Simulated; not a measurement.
# CdH2Se2 (built on the sites of a database entry of CdH2O2): from the cell to its phonons

Wanted: phonon frequencies of CdH2Se2 (built on the sites of a database entry of CdH2O2) and what follows from them.

Main program and level: unnamed code; DFT PBEsol, scalar-relativistic, plane waves, PAW.

The structure was built from a prototype and need not be the compound's stable phase.

### 1. The structure

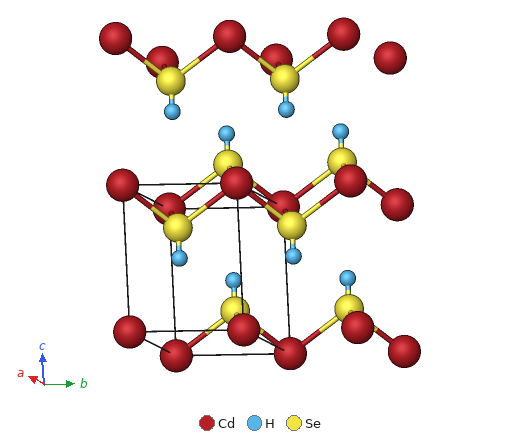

The cell as given, from a free direction (cadmium red, hydrogen blue, selenium yellow). 1×2×2 cells are drawn. Bonds to atoms that aren't drawn are left out. Some periodic images of atoms are drawn too.

As a file:

```cif
data_structure
_symmetry_space_group_name_H-M 'P-3m1'
_symmetry_Int_Tables_number 164
_cell_length_a 4.1095
_cell_length_b 4.1095
_cell_length_c 5.4274
_cell_angle_alpha 90.000
_cell_angle_beta 90.000
_cell_angle_gamma 120.000
_cell_volume 79.38
loop_
_atom_site_label
_atom_site_type_symbol
_atom_site_symmetry_multiplicity
_atom_site_Wyckoff_symbol
_atom_site_fract_x
_atom_site_fract_y
_atom_site_fract_z
_atom_site_occupancy
Cd1 Cd 1 a 0.00000 0.00000 0.00000 1
H1 H 2 d 0.66667 0.33333 0.55096 1
Se1 Se 2 d 0.66667 0.33333 0.75937 1
```

### 2. Rough relaxation

The start is far from rest, so a relaxation with loose tolerances brings it close first.

File input.yaml:

```yaml
crystal:
  lattice:
    - [4.10949, 0.0, 0.0]
    - [-2.05475, 3.55893, 0.0]
    - [0.0, 0.0, 5.42744]
  atoms:
    - { symbol: Cd, position: [0.0, 0.0, 0.0] }
    - { symbol: H, position: [0.66666667, 0.33333333, 0.55096072] }
    - { symbol: H, position: [0.33333333, 0.66666667, 0.44903928] }
    - { symbol: Se, position: [0.66666667, 0.33333333, 0.759372] }
    - { symbol: Se, position: [0.33333333, 0.66666667, 0.240628] }
kpoints:
  mp_grid: { grid: [6, 6, 4] }
hamiltonian:
  xc: pbesol
scf:
  occupations: { method: gaussian, width: 0.1 }
output:
  forces: true
  stress: true
  eigenvalues: true
relax:
  adjacent_minimum: "off"
  f_tol: 0.05
  max_steps: 80
  cell: { stress_tol: 0.5 }
```

On the command line:

```
> dft run input.yaml --threads 8 --pin off --max-ram 14336MiB --backend cpu --events-out ev --progress --plain --runs-dir out
```

Numbers of over 12 decimals in the logs are rounded to 6 here.

The program printed:

```text
The last accepted step is kept in <dir> (removed where the run ends without a failure and the disk answers)
Engine: dft, x86_64-unknown-linux-gnu
Pseudopotentials: kind: paw
Pseudopotential: Cd, paw, valence charge 20, recommended cutoff 420 eV (normal), Cd.paw
Pseudopotential: H, paw, valence charge 1, recommended cutoff 420 eV (normal), H.paw
[...]
cell:  # Å, volume = 94.8895 Å³
    - [4.310128, 3.027688682924586e-6, 4.122281928401279e-17]
    - [-2.155067, 3.732679, -2.0611409642006354e-17]
    - [5.444328857963825e-17, 0, 5.898033]
  atoms:
    - { symbol: Cd, position: [0, 0, 5.0500108560267e-18] }
    - { symbol: H, position: [0.666667, 0.333333, 0.529564] }
    - { symbol: H, position: [0.333333, 0.666667, 0.470436] }
    - { symbol: Se, position: [0.666667, 0.333333, 0.781774] }
    - { symbol: Se, position: [0.333333, 0.666667, 0.218226] }
[key lines of the parts left out:]
SCF converged after 7 iterations
Free energy (F): -19064.445396 eV
Fermi energy:    6.670926 eV
P = ⅓ Tr σ = 0.2253 GPa (2.253 kbar)
```

Elapsed: 2 s, on 8 threads of AMD EPYC 9R45, shared host; peak memory 0.57 GiB.

The steps of the relaxation:

| step | energy less that of the first step (eV) | largest force component (eV/Å) | pressure (GPa) | volume (Å³) |
| --- | --- | --- | --- | --- |
| 1 | 0.0000 | 17.1699 | 32.34 | 79.38 |
| 2 | -4.0861 | 4.6773 | 7.01 | 91.50 |
| 3 | -4.5245 | 1.7613 | 4.59 | 96.98 |
| 4 | -4.7044 | 0.4158 | -0.32 | 96.02 |
| 5 | -4.7266 | 0.1166 | 0.35 | 94.18 |
| 6 | -4.7308 | 0.0202 | 0.21 | 94.89 |
| 7* | -4.7393 | 0.0108 | 0.23 | 94.89 |

Relaxation steps marked * repeat the geometry before them on a plane-wave basis chosen anew for their cell, so energy and pressure can jump there.

Forces are held to the 12 operations that the run works with; a distortion that breaks them can't arise in this run.

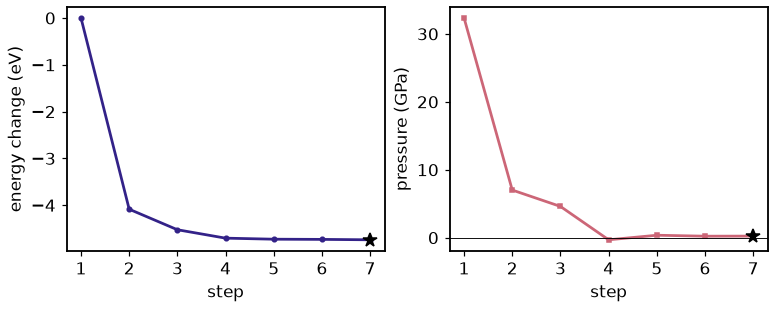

Energy and pressure along the relaxation. Stars mark steps on a basis chosen anew.

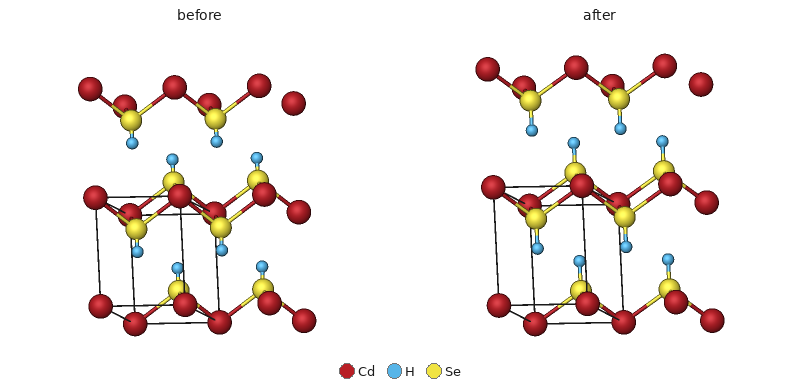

Before and after, at one scale. Bonds to atoms that aren't drawn are left out.

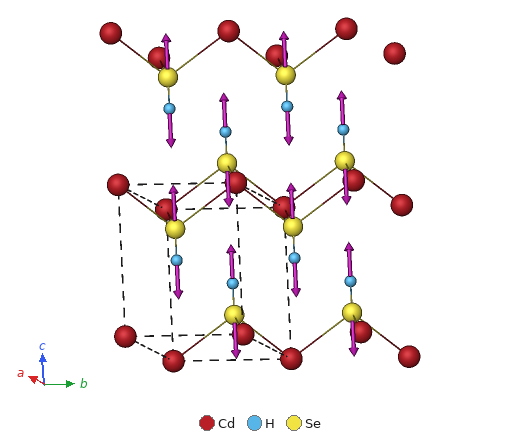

Displacements in the relaxation, exaggerated, measured against the changing cell; the longest in the cell stands for 0.13 Å. Bonds to atoms that aren't drawn are left out. 1×2×2 cells are drawn. Some periodic images of atoms are drawn too.

| conventional cell, symmetrised | before | after | change |
| --- | --- | --- | --- |
| a (Å) | 4.109 | 4.310 | +4.9 % |
| b (Å) | 4.109 | 4.310 | +4.9 % |
| c (Å) | 5.427 | 5.898 | +8.7 % |
| volume (Å³/atom) | 15.88 | 18.98 | +19.5 % |

The atoms that moved most (Å, as changes of fractional coordinates times the final cell):

| atom | dx | dy | dz | length |
| --- | --- | --- | --- | --- |
| Se4 | 0.000 | 0.000 | 0.132 | 0.132 |
| Se5 | 0.000 | 0.000 | -0.132 | 0.132 |
| H2 | 0.000 | 0.000 | -0.126 | 0.126 |
| H3 | 0.000 | 0.000 | 0.126 | 0.126 |

Final coordinates:

```xyz
5
Lattice="4.3101 0.0000 0.0000 -2.1551 3.7327 0.0000 0.0000 0.0000 5.8980" Properties=species:S:1:pos:R:3 pbc="T T T"
Cd    0.0000    0.0000    0.0000
H     2.1551    1.2442    3.1234
H     0.0000    2.4885    2.7746
Se    2.1551    1.2442    4.6109
Se    0.0000    2.4885    1.2871
```

A gap read on the k-mesh alone can miss the band edges.

This step gave:

```yaml
pressure: 0.2253 GPa
gap_on_the_k_mesh: 0.9443 eV
volume_per_atom: 18.98 Å³
direct_gap_on_mesh: 1.641 eV
```

In this step the volume went from 15.88 to 18.98 Å³/atom.

### 3. Bringing the structure to rest

The cell and atoms are relaxed, since residual forces and stress would shift the frequencies.

File input.yaml:

```yaml
crystal:
  lattice:
    - [4.3101284356, 3.0277e-06, 0.0]
    - [-2.1550668399, 3.732679205, 0.0]
    - [0.0, 0.0, 5.8980331646]
  atoms:
    - { symbol: Cd, position: [0.0, 0.0, 0.0] }
    - { symbol: H, position: [0.6666666667, 0.3333333333, 0.5295636443] }
    - { symbol: H, position: [0.3333333333, 0.6666666667, 0.4704363557] }
    - { symbol: Se, position: [0.6666666667, 0.3333333333, 0.7817738825] }
    - { symbol: Se, position: [0.3333333333, 0.6666666667, 0.2182261175] }
kpoints:
  mp_grid: { grid: [6, 6, 4] }
hamiltonian:
  xc: pbesol
scf:
  occupations: { method: gaussian, width: 0.02 }
output:
  forces: true
  stress: true
  eigenvalues: true
  write_density: true
  write_potential: true
  elf: true
  volumetric_format: npy
relax:
  adjacent_minimum: "off"
  f_tol: 0.005
  max_steps: 80
  cell: { stress_tol: 0.05 }
```

The program printed:

```text
[...]
Crystal: 5 atoms, lattice volume = 94.890 Å³
Basis set: ecut = 420 eV, 1861 PW (Γ), exchange–correlation on 60×60×80 points (8 copies of the dense FFT grid, shifted against one another)
Bands: 33, of which v1, the nominal top of the filled ones, is band 27 counted from 1 (26 counted from 0)
Symmetry: 12 space group operations
[...]
k-points: 24 of 144
[...]
SCF iter   1: F=—  HF=-19064.451947 eV  |F-HF|=—  |Δ(HF+E_count)|=         —  Δρ=5.41e-3  dr2=2.35e-2  ethr=1.77e-3  ⟨swp⟩=6.3  Hψ=3145  notcnv=0
[...]
SCF iter   8: F=-19064.445396 eV  HF=-19064.445396 eV  |F-HF|=3.36e-8  |Δ(HF+E_count)|=   2.68e-7  Δρ=2.31e-6  dr2=9.85e-9  ethr=1.85e-10  ⟨swp⟩=8.9  Hψ=4803  notcnv=0
SCF 1 converged in 8 iterations: F = -19064.445396 eV  dr2 = 9.85e-9
[...]
relax step   1: F+E_penalty+E_count = -19064.44539574 eV  Δ(F+E_penalty+E_count) = +0.000e0 eV  max|allowed force component| = 1.083e-2 eV/Å  Δτ_max = 0.0000 Å  P = +0.225 GPa  Ω = 94.890 Å³  (8 SCF iters, dr2 threshold 1.00e-7 eV, accepted)
Crystal: 5 atoms, lattice volume = 95.785 Å³
Basis set: ecut = 420 eV, 1873 PW (Γ), exchange–correlation on 60×60×80 points (8 copies of the dense FFT grid, shifted against one another)
[...]
SCF iter   5: F=-19064.445442 eV  HF=-19064.445442 eV  |F-HF|=1.89e-7  |Δ(HF+E_count)|=   6.03e-7  Δρ=8.32e-6  dr2=9.25e-8  ethr=3.32e-10  ⟨swp⟩=9.1  Hψ=6354  notcnv=0
SCF 2 converged in 5 iterations: F = -19064.445442 eV  dr2 = 9.25e-8
relax step   2: F+E_penalty+E_count = -19064.44544173 eV  Δ(F+E_penalty+E_count) = -4.599e-5 eV  max|allowed force component| = 1.260e-2 eV/Å  Δτ_max = 0.0049 Å  P = -0.099 GPa  Ω = 95.785 Å³  energy of the carried Pulay correction = -3.195e-4 eV  (5 SCF iters, dr2 threshold 1.79e-7 eV, accepted)
Crystal: 5 atoms, lattice volume = 95.537 Å³
[...]
SCF iter   4: F=-19064.445608 eV  HF=-19064.445608 eV  |F-HF|=1.18e-8  |Δ(HF+E_count)|=   3.78e-8  Δρ=5.24e-6  dr2=3.35e-8  ethr=7.01e-11  ⟨swp⟩=6.0  Hψ=4882  notcnv=0
SCF 3 converged in 4 iterations: F = -19064.445608 eV  dr2 = 3.35e-8
relax step   3: F+E_penalty+E_count = -19064.44560848 eV  Δ(F+E_penalty+E_count) = -1.668e-4 eV  max|allowed force component| = 7.057e-3 eV/Å  Δτ_max = 0.0010 Å  P = +0.019 GPa  Ω = 95.537 Å³  energy of the carried Pulay correction = -2.312e-4 eV  (4 SCF iters, dr2 threshold 3.79e-8 eV, accepted)
[...]
relax step   4: F+E_penalty+E_count = -19064.44564845 eV  Δ(F+E_penalty+E_count) = -3.997e-5 eV  max|allowed force component| = 8.710e-3 eV/Å  Δτ_max = 0.0044 Å  P = +0.003 GPa  Ω = 95.393 Å³  energy of the carried Pulay correction = -1.801e-4 eV  (6 SCF iters, dr2 threshold 3.11e-9 eV, rejected (line search))
[...]
relax step   5: F+E_penalty+E_count = -19064.44563522 eV  Δ(F+E_penalty+E_count) = -2.674e-5 eV  max|allowed force component| = 2.283e-3 eV/Å  Δτ_max = 0.0020 Å  P = -0.004 GPa  Ω = 95.502 Å³  energy of the carried Pulay correction = -2.189e-4 eV  (8 SCF iters, accepted)
[...]
SCF iter   5: F=-19064.445854 eV  HF=-19064.445854 eV  |F-HF|=1.38e-10  |Δ(HF+E_count)|=   1.40e-9  Δρ=1.47e-7  dr2=4.94e-11  ethr=1.00e-12  ⟨swp⟩=5.8  Hψ=3418  notcnv=0
SCF 6 converged in 5 iterations: F = -19064.445854 eV  dr2 = 4.94e-11
relax step   6: F+E_penalty+E_count = -19064.44585373 eV  Δ(F+E_penalty+E_count) = -2.185e-4 eV  max|allowed force component| = 2.386e-3 eV/Å  Δτ_max = 0.0000 Å  P = -0.003 GPa  Ω = 95.502 Å³  stress off target by 1.36e-2 GPa  SCF on the basis re-selected at this cell (its energy is not comparable with the rows above)  (5 SCF iters)
[...]
SCF converged after 5 iterations
Free energy (F): -19064.445854 eV
[...]
Internal energy: -19064.445854 eV  (E = F + TS)
E sigma→0 (E₀):  -19064.445854 eV
Fermi energy:    6.573533 eV
[...]
--- Forces (eV/Å), atoms counted from 1 ---
  atom   1  Cd     0.00000000     0.00000000     0.00000000
  atom   2  H      0.00000000     0.00000000     0.00200313
  atom   3  H     -0.00000000     0.00000000    -0.00200313
  atom   4  Se    -0.00000000     0.00000000    -0.00238598
  atom   5  Se     0.00000000    -0.00000000     0.00238598
  max |Σ_I F_I| component: 6.94e-18 eV/Å
--- Stress (GPa, compression-positive) ---
        0.002143       0.000000       0.000000
       -0.000000       0.002143       0.000000
        0.000000       0.000000      -0.013556
  P = ⅓ Tr σ = -0.0031 GPa (-0.031 kbar)
--- Band table (eV; the first three rows and the last of 24) ---
  k-point 0: bands = [... 23 lower, 5.3296, 5.3296, 5.4093, 5.4093, 7.0340, 8.3226, 11.7284, 12.0493, ... 2 higher]
  k-point 1: bands = [... 23 lower, 5.2164, 5.2164, 5.5523, 5.5523, 7.6011, 8.7023, 11.2300, 11.7472, ... 2 higher]
  k-point 2: bands = [... 23 lower, 5.1637, 5.1637, 5.6353, 5.6353, 8.4687, 9.2103, 9.8642, 11.5128, ... 2 higher]
  k-point 23: bands = [... 23 lower, 1.7449, 3.8812, 5.0398, 5.0398, 9.9815, 9.9815, 10.2068, 12.5568, ... 2 higher]
--- Relaxed structure (5 steps of the walk, 4 accepted, 1 SCFs on fresh bases) ---
[...]
cell:  # Å, volume = 95.5023 Å³
    - [4.323202, 3.0369041447964078e-6, 5.444480576400294e-19]
    - [-2.161604, 3.744002, -2.7222436003700145e-19]
    - [7.450294691498723e-19, 0, 5.900275]
  atoms:
    - { symbol: Cd, position: [0, 0, 0] }
    - { symbol: H, position: [0.666667, 0.333333, 0.530093] }
    - { symbol: H, position: [0.333333, 0.666667, 0.469907] }
    - { symbol: Se, position: [0.666667, 0.333333, 0.782330] }
    - { symbol: Se, position: [0.333333, 0.666667, 0.217670] }
```

Wall time 1.8 s (8 threads); peak memory 0.57 GiB.

Step by step:

| step | energy less that of the first step (eV) | largest force component (eV/Å) | pressure (GPa) | volume (Å³) |
| --- | --- | --- | --- | --- |
| 1 | 0.0000 | 0.0108 | 0.23 | 94.89 |
| 2 | 0.0000 | 0.0126 | -0.10 | 95.79 |
| 3 | -0.0002 | 0.0071 | 0.02 | 95.54 |
| 4 | -0.0003 | 0.0087 | 0.00 | 95.39 |
| 5 | -0.0002 | 0.0023 | 0.00 | 95.50 |
| 6* | -0.0005 | 0.0024 | 0.00 | 95.50 |

Relaxation steps marked * repeat the geometry before them on a plane-wave basis chosen anew for their cell, so energy and pressure can jump there. Relaxation step 4 was tried and not accepted.

Forces are held to the 12 operations that the run works with; a distortion that breaks them can't arise in this run.

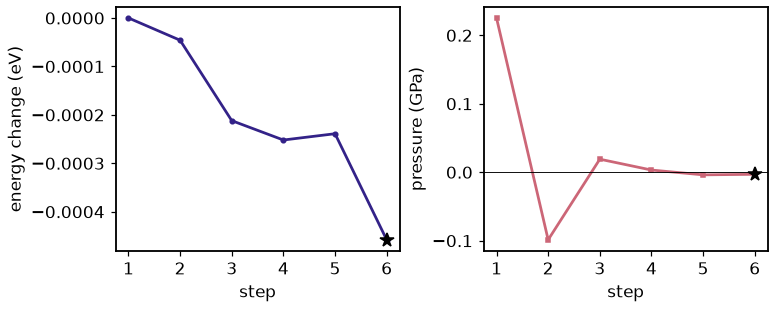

Energy and pressure along the relaxation. Stars mark steps on a basis chosen anew.

| conventional cell, symmetrised | before | after | change |
| --- | --- | --- | --- |
| a (Å) | 4.310 | 4.323 | +0.3 % |
| b (Å) | 4.310 | 4.323 | +0.3 % |
| c (Å) | 5.898 | 5.900 | +0.0 % |
| volume (Å³/atom) | 18.98 | 19.10 | +0.6 % |

The relaxed structure:

```xyz
5
Lattice="4.3232 0.0000 0.0000 -2.1616 3.7440 0.0000 0.0000 0.0000 5.9003" Properties=species:S:1:pos:R:3 pbc="T T T"
Cd    0.0000    0.0000    0.0000
H     2.1616    1.2480    3.1277
H     0.0000    2.4960    2.7726
Se    2.1616    1.2480    4.6160
Se    0.0000    2.4960    1.2843
```

This step gave:

```
pressure           : -0.003090 GPa
gap on the k-mesh  : 0.9215 eV
volume per atom    : 19.10 Å³
direct gap on mesh : 1.625 eV
```

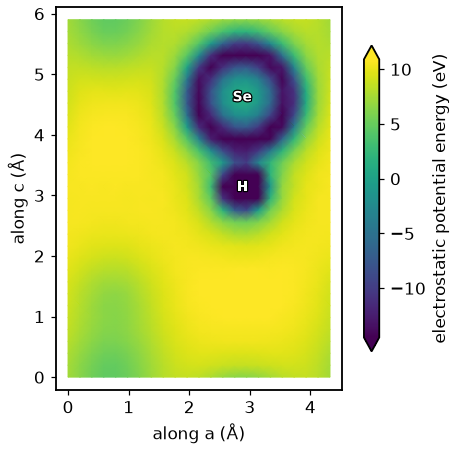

Electrostatic potential energy in the ac plane at fractional y = 0.333, with atoms of H and Se within 0.2 Å of it. With pseudopotentials it is smooth inside the atoms' cores, unlike the true potential.

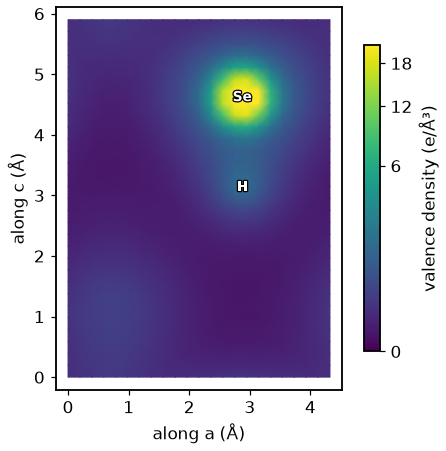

Valence density in the ac plane at fractional y = 0.333, with atoms of H and Se within 0.2 Å of it. It is the smooth field of the valence electrons, not physical close to the nuclei. The colour scale is stretched toward low values.

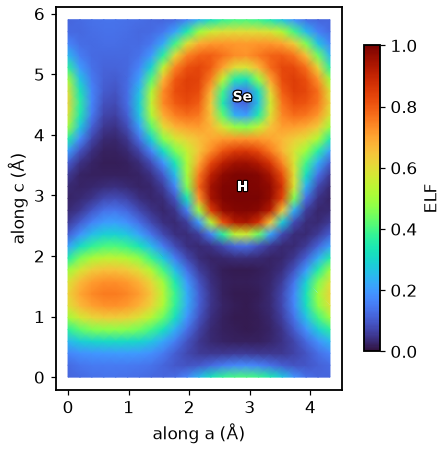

ELF in the ac plane at fractional y = 0.333, with atoms of H and Se within 0.2 Å of it. It is the smooth field of the valence electrons, not physical close to the nuclei.

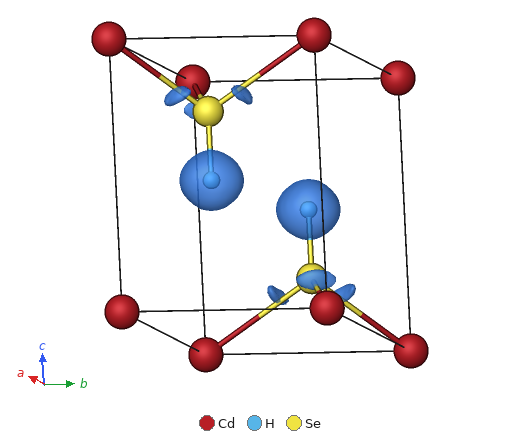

Surface of ELF = 0.85. Bonds to atoms that aren't drawn are left out.

In this step the volume went from 18.98 to 19.10 Å³/atom.

### 4. Tight relaxation

Phonons need a cell at rest on their own settings, so the relaxation is repeated with tight tolerances on forces and stress, using the mesh and the filling of the phonon run that follows.

File input.yaml:

```yaml
crystal:
  lattice:
    - [4.3232023774, 3.0369e-06, 0.0]
    - [-2.1616038188, 3.7440015661, 0.0]
    - [0.0, 0.0, 5.9002745073]
  atoms:
    - { symbol: Cd, position: [0.0, 0.0, 0.0] }
    - { symbol: H, position: [0.6666666667, 0.3333333333, 0.5300927097] }
    - { symbol: H, position: [0.3333333333, 0.6666666667, 0.4699072903] }
    - { symbol: Se, position: [0.6666666667, 0.3333333333, 0.7823298315] }
    - { symbol: Se, position: [0.3333333333, 0.6666666667, 0.2176701685] }
kpoints:
  mp_grid: { grid: [6, 6, 4] }
hamiltonian:
  xc: pbesol
scf:
  occupations: { method: fixed }
output:
  forces: true
  stress: true
  eigenvalues: true
relax:
  adjacent_minimum: "off"
  f_tol: 0.001
  max_steps: 60
  cell: { stress_tol: 0.01 }
```

The program printed:

```text
[...]
Crystal: 5 atoms, lattice volume = 95.502 Å³
Basis set: ecut = 420 eV, 1873 PW (Γ), exchange–correlation on 60×60×80 points (8 copies of the dense FFT grid, shifted against one another)
Bands: 33, of which v1, the nominal top of the filled ones, is band 27 counted from 1 (26 counted from 0)
Symmetry: 12 space group operations
[...]
k-points: 24 of 144
[...]
cell:  # Å, volume = 95.4975 Å³
    - [4.323203, 3.0369392101890084e-6, 0]
    - [-2.161604, 3.744002, 0]
    - [0, 0, 5.899975]
  atoms:
    - { symbol: Cd, position: [0, 0, 0] }
    - { symbol: H, position: [0.666667, 0.333333, 0.530072] }
    - { symbol: H, position: [0.333333, 0.666667, 0.469928] }
    - { symbol: Se, position: [0.666667, 0.333333, 0.782306] }
    - { symbol: Se, position: [0.333333, 0.666667, 0.217694] }
[key lines of the parts left out:]
SCF converged after 5 iterations
Free energy (F): -19064.445854 eV
Fermi energy:    6.113096 eV
P = ⅓ Tr σ = -0.0012 GPa (-0.012 kbar)
```

Elapsed: 1.2 s, on 8 threads; peak memory 0.57 GiB; 6.8 s of CPU time.

Little changed from the start: no atom moved by 0.005 Å and no cell edge by 0.1 %.

This step gave:

```yaml
pressure: -0.001229 GPa
gap_on_the_k_mesh: 0.9216 eV
```

The largest force component left is 0.32 meV/Å and the pressure is -0.001 GPa, within the tolerances set. The cell now holds 19.10 Å³/atom.

(Part 1 of 3 ends here.)

[Logs are printed without paths, hosts, clocks, repeated set-up lines and the standing remarks that a program may print on its own settings, such as how far it seeks lower states.]

[Hosts, paths, dates, database ids (printed as entryN), source tags and the programs' standing remarks are cut or masked in the printed files.]
